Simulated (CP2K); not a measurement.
**AM1 run of CH3BCl (SMILES C[B]Cl)**

Aim: the vertical ionisation energy of CH3BCl at AM1, from 2 runs. 

Program for the calculation: CP2K 2026.2.

3 further runs of the same task are left out: 1 that didn't finish, 2 set aside as unsound or not needed.

## 1. The structure to begin with

The species is CH3BCl (6 atoms), meant as a doublet with charge 0. As SMILES, `C[B]Cl`. Geometry: relaxed at PBE0-D4/def2-TZVP.

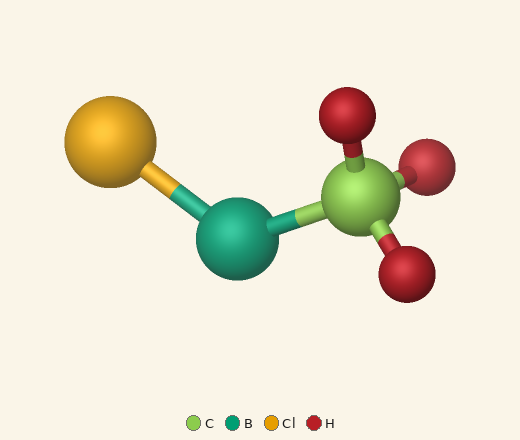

The structure, seen from a chosen angle (carbon green, boron teal, chlorine amber, hydrogen red).

## 2. A single-point energy at AM1

molecule.pdb

```
HETATM    1 C    MOL A   1      -0.290   0.325  -0.312  1.00  0.00           C
HETATM    2 B    MOL A   1       0.195  -1.060   0.168  1.00  0.00           B
HETATM    3 Cl   MOL A   1       1.468  -1.356   1.298  1.00  0.00          CL
HETATM    4 H    MOL A   1      -1.074   0.642   0.391  1.00  0.00           H
HETATM    5 H    MOL A   1       0.494   1.089  -0.290  1.00  0.00           H
HETATM    6 H    MOL A   1      -0.752   0.295  -1.300  1.00  0.00           H
END
```

gas.inp

```
&GLOBAL
   PROJECT_NAME gas
   RUN_TYPE ENERGY
   PRINT_LEVEL MEDIUM
&END GLOBAL

&FORCE_EVAL
   METHOD Quickstep
   &DFT
      MULTIPLICITY 2
      UNRESTRICTED_KOHN_SHAM T
      &QS
         METHOD AM1
         EPS_DEFAULT 1.0E-10
         &SE
            &COULOMB
               CUTOFF [angstrom] 50
               RC_RANGE [angstrom] 0
            &END COULOMB
            &EXCHANGE
               CUTOFF [angstrom] 50
               RC_RANGE [angstrom] 0
            &END EXCHANGE
         &END SE
      &END QS
      ! no periodic images
      &POISSON
         PERIODIC NONE
         POISSON_SOLVER ANALYTIC
      &END POISSON
      &SCF
         SCF_GUESS ATOMIC
         EPS_SCF 1.0E-06
         MAX_SCF 50
         &OT
            MINIMIZER CG
            PRECONDITIONER FULL_ALL
         &END OT
         &OUTER_SCF
            EPS_SCF 1.0E-06
            MAX_SCF 10
         &END OUTER_SCF
      &END SCF
      &PRINT
         &MOMENTS
            PERIODIC F
            REFERENCE COM
            MAX_MOMENT 1
         &END MOMENTS
         &MO_CUBES
            NLUMO 5
            NHOMO -1
            WRITE_CUBE F
         &END MO_CUBES
         &HIRSHFELD OFF
         &END HIRSHFELD
      &END PRINT
   &END DFT
   &SUBSYS
      ! vacuum box
      &CELL
         ABC 10.5 10.4 10.6
         PERIODIC NONE
      &END CELL
      &TOPOLOGY
         COORD_FILE_NAME molecule.pdb
         COORD_FILE_FORMAT PDB
         CONN_FILE_FORMAT OFF
         &CENTER_COORDINATES
         &END CENTER_COORDINATES
      &END TOPOLOGY
   &END SUBSYS
&END FORCE_EVAL
```

Launch:

```console
$ OMP_NUM_THREADS=1 cp2k.psmp gas.inp > gas.out
```

What it wrote:

```text
CP2K| version string:                                       CP2K version 2026.2
[...]
 GLOBAL| Method name                                                        CP2K
[...]
 GLOBAL| Run type                                                         ENERGY
[...]
                             - Atoms:                                          6
[...]
                             - Spherical basis functions:                     15
[...]
 Number of electrons:                                                          9
[...]
     1 OT CG       0.15E+00    0.0     0.22379320       -19.5115323310 -1.95E+01
[...]
     7 OT CG       0.88E+00    0.0     0.00000064       -22.4919963070 -4.93E-10
  *** SCF run converged in     7 steps ***
  Core-core repulsion energy [eV]:                            649.32720763761586
  Core Hamiltonian energy [eV]:                              -974.62011323517663
  Two-electron integral energy [eV]:                         -573.49087922486240
  Electronic energy [eV]:                                   -1261.36555284760766
  Total energy [eV]:                                         -612.03834520999192
  Atomic reference energy [eV]:                               612.25096508791125
  Heat of formation [kcal/mol]:                                 4.90313125324418
[...]
 SE_DIPOLE| Moment [Debye]          1.23187292      -1.06664219       0.98275780
 SE_DIPOLE| Derivative [a.u.]       0.00000000       0.00000000       0.00000000
 *** WARNING in qs_scf_post_se.F:140 :: Printing of MO cube files not ***
 *** implemented for Semi-Empirical method.                           ***
 ENERGY| Total FORCE_EVAL ( QS ) energy [hartree]            -22.491996306998836
[...]
```

It took 2.7 s on 1 thread of Intel Xeon at 2.70GHz, shared host; peak memory 0.19 GiB.

## 3. The singlet cation

molecule.pdb is that of step 2.

mol.inp

```
&GLOBAL
  PROJECT mol
  RUN_TYPE ENERGY
  PRINT_LEVEL MEDIUM
&END
&FORCE_EVAL
  METHOD QUICKSTEP
  &DFT
    CHARGE 1
    ! Quickstep
    &QS
      METHOD AM1
      EPS_DEFAULT 1.0E-10
      &SE
        &COULOMB
          CUTOFF [angstrom] 50
          RC_RANGE [angstrom] 0
        &END
        &EXCHANGE
          CUTOFF [angstrom] 50
          RC_RANGE [angstrom] 0
        &END
      &END
    &END
    &POISSON
      PERIODIC NONE
      POISSON_SOLVER ANALYTIC
    &END
    ! SCF settings
    &SCF
      SCF_GUESS ATOMIC
      EPS_SCF 1.0E-06
      MAX_SCF 50
      &OT
        MINIMIZER CG
        PRECONDITIONER FULL_ALL
      &END
      &OUTER_SCF
        EPS_SCF 1.0E-06
        MAX_SCF 10
      &END
    &END
    ! extra output
    &PRINT
      &MOMENTS
        PERIODIC F
        REFERENCE COM
        MAX_MOMENT 1
      &END
      &MO_CUBES
        NLUMO 5
        NHOMO -1
        WRITE_CUBE F
      &END
      &HIRSHFELD OFF
      &END
    &END
  &END
  ! structure
  &SUBSYS
    &CELL
      ABC 10.5 10.4 10.6
      PERIODIC NONE
    &END
    &TOPOLOGY
      COORD_FILE_NAME molecule.pdb
      COORD_FILE_FORMAT PDB
      CONN_FILE_FORMAT OFF
      &CENTER_COORDINATES
      &END
    &END
  &END
&END
```

Launch:

```console
$ OMP_NUM_THREADS=1 cp2k.psmp mol.inp > mol.out
```

What it wrote:

```text
CP2K| version string:                                       CP2K version 2026.2
[...]
 GLOBAL| Method name                                                        CP2K
[...]
 GLOBAL| Run type                                                         ENERGY
[...]
                             - Atoms:                                          6
[...]
                             - Spherical basis functions:                     15
[...]
 Number of electrons:                                                         16
[...]
     1 OT CG       0.15E+00    0.0     0.44052125       -19.0685759618 -1.91E+01
[...]
     2 OT CG       0.38E+00    0.0     0.00000056       -22.1760121715 -1.73E-10
  *** SCF run converged in     2 steps ***
  Core-core repulsion energy [eV]:                            649.32720763761586
  Core Hamiltonian energy [eV]:                              -936.35028381297661
  Two-electron integral energy [eV]:                         -632.83380686003579
  Electronic energy [eV]:                                   -1252.76718724299440
  Total energy [eV]:                                         -603.43997960537865
  Atomic reference energy [eV]:                               612.25096508791125
  Heat of formation [kcal/mol]:                               203.18616826451262
[...]
 SE_DIPOLE| Moment [Debye]          3.35277436      -1.01371841       2.82077382
 SE_DIPOLE| Derivative [a.u.]       0.00000000       0.00000000       0.00000000
 *** WARNING in qs_scf_post_se.F:140 :: Printing of MO cube files not ***
 *** implemented for Semi-Empirical method.                           ***
 ENERGY| Total FORCE_EVAL ( QS ) energy [hartree]            -22.176012171464265
[...]
```

Run time: 2.1 s. Hardware: 1 thread of Intel Xeon at 2.70GHz, shared host; peak memory 0.19 GiB.

## 4. Results

Level: AM1.

| quantity | value |
| --- | --- |
| doublet CH3BCl: total energy | -22.49200 Eh |
| doublet CH3BCl: dipole moment | 1.90 D |
| doublet CH3BCl: heat of formation | 4.9 kcal/mol |
| singlet cation: total energy | -22.17601 Eh |
| singlet cation: heat of formation | 203.2 kcal/mol |
| vertical ionisation energy (to the singlet cation) | 8.598 eV |

What this shows: The vertical ionisation energy comes to 8.60 eV (198 kcal/mol). Only the singlet of the ionised species was computed; a triplet could lie lower.
